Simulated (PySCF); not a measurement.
**Run report: C$_{7}$H$_{8}$, NMR shielding calculation**

The run: NMR shielding calculation of C$_{7}$H$_{8}$ (6-methylfulvene), SMILES CC=C1C=CC=C1. Method and program: GIAO KT3/pcSseg-1 NMR shielding, non-relativistic, IEF-PCM chloroform (PySCF 2.14.0).

The geometry comes from this level: GFN2-xTB, MD frame at 6225 fs, 450 K. Figures and captions count atoms from 1; the log counts them from 0 in places.

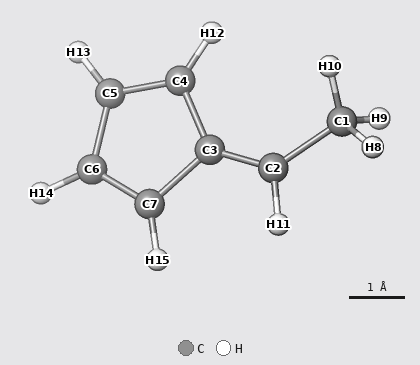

**Figure 1.** The input geometry (ball-and-stick view, seen at a tilt; atoms are numbered from 1 in the order of the input). Bond lengths as drawn: C–C 1.31 to 1.53 Å and C–H 1.06 to 1.11 Å.

Key numbers:

| quantity | value |
| --- | --- |
| outcome | converged |
| total energy | −275.967493 hartree |
| HOMO | −5.27 eV |
| LUMO | −2.51 eV |
| dipole moment | 1.89 D |
| isotropic shielding, C | 40.2 to 167.5 ppm |
| isotropic shielding, H | 24.6 to 30.3 ppm |
| hardware | 1 CPU thread, shared host |
| wall time | 14 s |
| peak memory | 0.7 GiB |

Input:
```
{"job": {"kind": "nmr", "xc": "KT3", "basis": "pcSseg-1", "pop": false, "solvent": "chloroform"}, "charge": 0, "multiplicity": 1}
C      4.273900    -2.640090     2.276397
C      2.745559    -2.685268     2.345153
C      1.904593    -1.697368     2.493374
C      2.083168    -0.246223     2.704204
C      0.842178     0.306279     2.796373
C     -0.167933    -0.727629     2.641389
C      0.427537    -1.929823     2.480539
H      4.588108    -3.616272     2.546665
H      4.740278    -2.450668     1.287511
H      4.693964    -1.931386     2.984922
H      2.302250    -3.686934     2.249556
H      3.045085     0.186005     2.771329
H      0.706107     1.395324     2.832413
H     -1.236933    -0.466852     2.521476
H      0.018386    -2.890574     2.282277
```

The first line tells a small driver script what to run in PySCF; the rest is the geometry in Å.

Command:
```bash
OMP_NUM_THREADS=1 python <driver script> task.json out
```

Output:
```
coarse grid: 12568 points
cycle   1  E = -275.8936709273  dE =  7.980e-01  |g| = 5.111e-01  |ddm| = 3.752e+00
cycle   2  E = -275.8308246319  dE =  6.285e-02  |g| = 7.035e-01  |ddm| = 1.294e+00
cycle   3  E = -275.9639785091  dE = -1.332e-01  |g| = 1.664e-01  |ddm| = 8.875e-01
cycle   4  E = -275.9713039771  dE = -7.325e-03  |g| = 4.730e-02  |ddm| = 1.855e-01
cycle   5  E = -275.9718973512  dE = -5.934e-04  |g| = 1.703e-02  |ddm| = 6.031e-02
cycle   6  E = -275.9719678432  dE = -7.049e-05  |g| = 6.729e-03  |ddm| = 2.074e-02
cycle   7  E = -275.9719798819  dE = -1.204e-05  |g| = 9.504e-04  |ddm| = 6.366e-03
cycle   8  E = -275.9719800881  dE = -2.062e-07  |g| = 3.474e-04  |ddm| = 1.091e-03
final grid: 121432 points
cycle   9  E = -275.9674901270  dE = -1.926e-04  |g| = 3.654e-03  |ddm| = 8.944e-02
cycle  10  E = -275.9674883785  dE =  1.749e-06  |g| = 4.100e-03  |ddm| = 6.984e-03
cycle  11  E = -275.9674926835  dE = -4.305e-06  |g| = 1.382e-03  |ddm| = 5.869e-03
cycle  12  E = -275.9674931001  dE = -4.166e-07  |g| = 6.149e-04  |ddm| = 1.664e-03
cycle  13  E = -275.9674932063  dE = -1.062e-07  |g| = 1.574e-04  |ddm| = 7.451e-04
cycle  14  E = -275.9674932123  dE = -5.950e-09  |g| = 7.426e-05  |ddm| = 2.082e-04
cycle  15  E = -275.9674932137  dE = -1.403e-09  |g| = 1.949e-05  |ddm| = 7.697e-05
cycle  16  E = -275.9674932138  dE = -9.845e-11  |g| = 3.907e-06  |ddm| = 1.895e-05
```

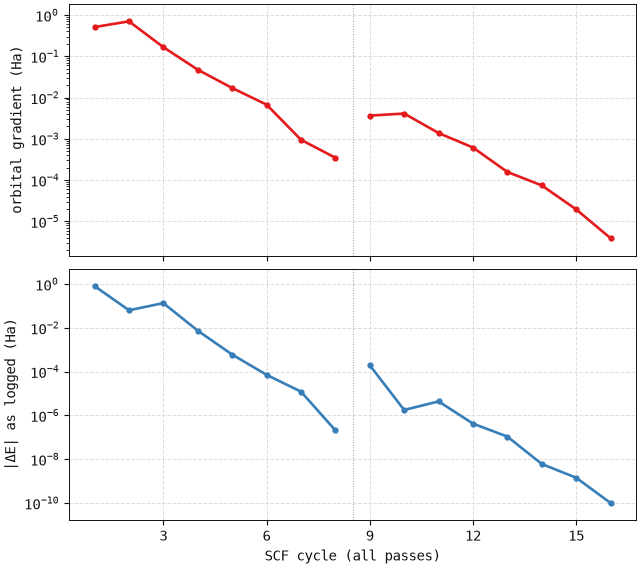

**Figure 2.** Convergence of the self-consistent field: orbital gradient and size of the energy change against the SCF cycle. The dotted line marks the change from a coarse to the final integration grid. The first 8 cycles use a coarse grid, the final grid takes over at cycle 9, and the field converges after 16 cycles in all.

```
converged SCF energy = -275.9674932138

GIAO shielding tensors (ppm)
atom      isotropic    diamagn.    paramagn.     s11        s22        s33       span
  0 C      167.491     239.905     -72.414    145.860    168.744    187.868     42.008
  1 C       48.184     249.802    -201.618    -32.191     32.089    144.653    176.845
  2 C       40.154     263.444    -223.290    -42.769     33.431    129.801    172.570
  3 C       68.343     250.513    -182.171    -26.126     71.571    159.583    185.708
  4 C       52.834     253.007    -200.174    -39.657     57.885    140.273    179.930
  5 C       61.298     253.786    -192.487    -22.678     59.906    146.667    169.346
  6 C       59.654     253.993    -194.339    -23.948     67.974    134.935    158.883
  7 H       30.298      20.705       9.593     26.065     29.131     35.697      9.632
  8 H       29.114      28.937       0.177     25.822     26.551     34.970      9.147
  9 H       29.498      25.775       3.723     25.099     28.816     34.579      9.480
 10 H       24.898      32.631      -7.734     21.304     24.378     29.012      7.708
 11 H       25.266      35.798     -10.532     23.432     24.467     27.899      4.467
 12 H       24.590      31.534      -6.944     23.211     23.452     27.105      3.894
 13 H       24.856      32.273      -7.417     23.418     24.461     26.689      3.271
 14 H       25.772      36.742     -10.970     24.884     25.134     27.298      2.414
```

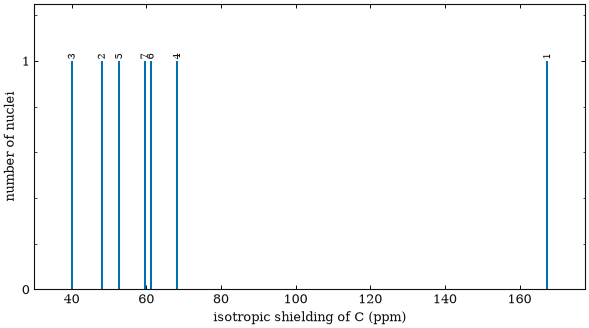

**Figure 3.** Isotropic shieldings of the carbon nuclei in this fixed geometry, labelled by atom number; shielding grows to the right, so chemical shift grows to the left. The least shielded is C3 (40.2 ppm), the most shielded C1 (167.5 ppm).

Hardware: one thread of Arm Neoverse V1. The machine was shared with other jobs.
